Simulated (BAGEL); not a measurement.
**MgO (magnesium oxide): HF/6-31G(d) (density fitting with qzvpp-jkfit, spherical functions)**

What is the vertical electron affinity of MgO (magnesium oxide) at HF/6-31G* (density fitting with qzvpp-jkfit, spherical functions)? 

Program for the calculation: BAGEL 1.2.2.

1 further run of the same task is left out (it didn't finish).

## (1) The system as given

The species is MgO (2 atoms), meant as a singlet with charge 0. SMILES: `[O]=[Mg]`. The shape is that of a PBE0-D4/def2-TZVP optimisation.

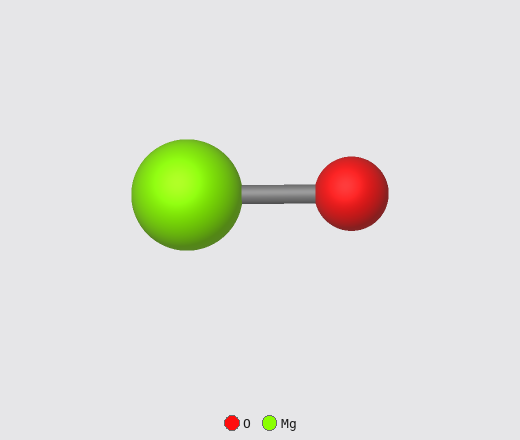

Viewed from a chosen angle; oxygen red, magnesium green.

## (2) A single-point energy at HF/6-31G(d) (density fitting with qzvpp-jkfit, spherical functions)

File input.json:

```json
{ "bagel" : [

{
  "title" : "molecule",
  "basis" : "6-31gs.json",
  "df_basis" : "qzvpp-jkfit",
  "angstrom" : true,
  "geometry" : [
    { "atom" : "O", "xyz" : [    0.000000,    0.000000,   -0.045320 ] },
    { "atom" : "Mg", "xyz" : [    0.000000,    0.000000,    1.687290 ] }
  ]
},
{
  "title" : "hf",
  "charge" : 0
},
{
  "title" : "print",
  "file" : "orbitals.molden",
  "orbitals" : true
}

]}
```

The basis set 6-31G* is read from a file made from the Basis Set Exchange's data (not shown).

Command:

```sh
$ BAGEL_NUM_THREADS=1 BAGEL input.json > input.out
```

The log of the run:

```text
* using 1 threads per process

  ===============================================================
  ===============================================================

  *** Geometry ***

  { "atom" : "O", "xyz" : [      0.000000,      0.000000,     -0.085642 ] },
  { "atom" : "Mg", "xyz" : [      0.000000,      0.000000,      3.188516 ] },

  Number of auxiliary basis functions:      189

  Since a DF basis is specified, we compute 2- and 3-index integrals:
    o Being stored without compression. Storage requirement is 0.002 GB

  Number of basis functions:       32
  Number of electrons      :       20

    * METHOD: MOLECULE                             0.02

  *** RHF ***

  === Nuclear Repulsion ===
    29.3205119584

      * DIIS with orbital gradients will be used.

  === RHF iteration (6-31gs.json) ===
      0       -273.91960693          0.06285609           0.00
      1       -270.14571771          0.20959163           0.00
      2       -274.31387497          0.00605871           0.00
      3       -274.31968572          0.00247540           0.00
      4       -274.32094452          0.00195027           0.00
      5       -274.32178789          0.00158445           0.00
      6       -274.32256081          0.00053837           0.00
      7       -274.32258695          0.00018979           0.00
      8       -274.32259424          0.00001272           0.00
      9       -274.32259426          0.00000877           0.00
     10       -274.32259426          0.00000096           0.00
     11       -274.32259427          0.00000014           0.00
     12       -274.32259427          0.00000003           0.00
     13       -274.32259427          0.00000001           0.00
     14       -274.32259427          0.00000001           0.00
    * SCF iteration converged.

    * Permanent dipole moment:
           (    0.000000,     0.000000,    -3.103217) a.u.

    * METHOD: HF                                   0.05

    * METHOD: PRINT                                0.00

  ===============================================================
```

It took 0.24 s on 1 thread of Arm Neoverse V2, shared host.

## (3) The doublet anion at the same level

Edit input.json of step 2 so:

```diff
@@ -6,3 +6,3 @@
   "df_basis" : "qzvpp-jkfit",
-  "angstrom" : true,
+  "angstrom" : "true",
   "geometry" : [
@@ -13,4 +13,5 @@
 {
-  "title" : "hf",
-  "charge" : 0
+  "title" : "uhf",
+  "charge" : -1,
+  "nopen" : 1
 },
@@ -19,3 +20,3 @@
   "file" : "orbitals.molden",
-  "orbitals" : true
+  "orbitals" : "true"
 }
```

The basis set 6-31G* is read from a file made from the Basis Set Exchange's data (not shown).

Command:

```sh
$ BAGEL_NUM_THREADS=1 BAGEL input.json > input.out
```

The log of the run:

```text
* using 1 threads per process

  ===============================================================
  ===============================================================

  *** Geometry ***

  { "atom" : "O", "xyz" : [      0.000000,      0.000000,     -0.085642 ] },
  { "atom" : "Mg", "xyz" : [      0.000000,      0.000000,      3.188516 ] },

  Number of auxiliary basis functions:      189

  Since a DF basis is specified, we compute 2- and 3-index integrals:
    o Being stored without compression. Storage requirement is 0.002 GB

  Number of basis functions:       32
  Number of electrons      :       20

    * METHOD: MOLECULE                             0.02

  *** Open-shell HF ***

  === Nuclear Repulsion ===
    29.3205119584

      * DIIS with orbital gradients will be used.

  === UHF iteration (6-31gs.json) ===
      0       -273.92321906          0.12424423           0.00
      1       -269.66236684          0.34165476           0.00
      2       -270.73268021          0.26953797           0.00
      3       -274.29973229          0.03215119           0.00
      4       -274.35471725          0.02545962           0.00
      5       -274.36619667          0.02279918           0.00
      6       -274.37137407          0.01863430           0.00
      7       -274.37905865          0.00147447           0.00
      8       -274.37956633          0.00051128           0.00
      9       -274.37967601          0.00020432           0.00
     10       -274.37976962          0.00017904           0.00
     11       -274.37979888          0.00018157           0.00
     12       -274.37968928          0.00016570           0.00
     13       -274.37964463          0.00009530           0.00
     14       -274.37960295          0.00015955           0.00
     15       -274.37954267          0.00016729           0.00
     16       -274.37952255          0.00013088           0.00
     17       -274.37951888          0.00012762           0.00
     18       -274.37946577          0.00010089           0.00
     19       -274.37935998          0.00027943           0.00
     20       -274.37935693          0.00033495           0.00
     21       -274.37940588          0.00005151           0.00
     22       -274.37936502          0.00011308           0.00
     23       -274.37936453          0.00001070           0.00
     24       -274.37936451          0.00005288           0.00
     25       -274.37936618          0.00000818           0.00
     26       -274.37936523          0.00003731           0.00
     27       -274.37936569          0.00000160           0.00
     28       -274.37936568          0.00000073           0.00
     29       -274.37936568          0.00000044           0.00
     30       -274.37936568          0.00000005           0.00
     31       -274.37936568          0.00000002           0.00
     32       -274.37936568          0.00000000           0.00
    * SCF iteration converged.

    * S^2 (UHF) is 0.7704

    * Permanent dipole moment:
           (    0.000000,     0.000000,    -1.020954) a.u.

    * METHOD: UHF                                  0.16

    * METHOD: PRINT                                0.00

  ===============================================================
```

Wall time 0.34 s (1 thread of Arm Neoverse V2, shared host).

## (4) Outcome

Level: HF/6-31G* (density fitting with qzvpp-jkfit, spherical functions).

```
                                         quantity          value
                        singlet MgO: total energy  -274.32259 Eh
                       singlet MgO: dipole moment         7.89 D
                         singlet MgO: HOMO energy       -8.49 eV
                         singlet MgO: LUMO energy       -1.06 eV
                       singlet MgO: HOMO–LUMO gap        7.43 eV
                      doublet anion: total energy  -274.37937 Eh
                              doublet anion: ⟨S²⟩          0.770
vertical electron affinity (to the doublet anion)       1.545 eV
```

**Reading.** At fixed nuclei the extra electron is bound by 1.54 eV (36 kcal/mol).
